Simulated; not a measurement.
# SiGe seen along its three axes

SiGe in the hexagonal space group P6₃/mmc, with a = 4.217 Å and c = 5.418 Å. This is the relaxed structure, by r²SCAN.

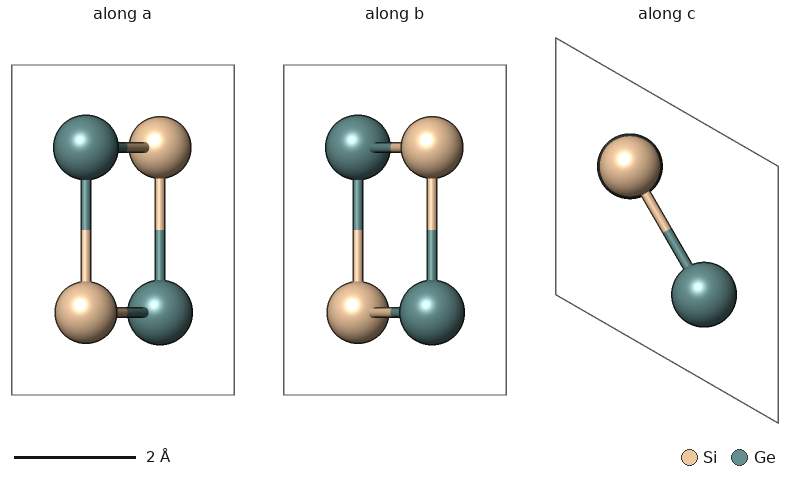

Down c the outline of the cell is a rhombus with angles of 60° and 120°, 4.22 Å on a side. The other two views show the cell's height c = 5.42 Å.

Atoms that lie behind one another merge in such a view: the 4 balls drawn show at 4 places down a, 4 places down b and 2 places down c.

The structure was constructed for the calculation and doesn't come from an experiment.

Measured cost: 41 s on 4 threads of Arm Neoverse V2, shared host (cell relaxation, r2SCAN, SiGe, 4 atoms, k-mesh 12×12×8, cutoff 500 eV).
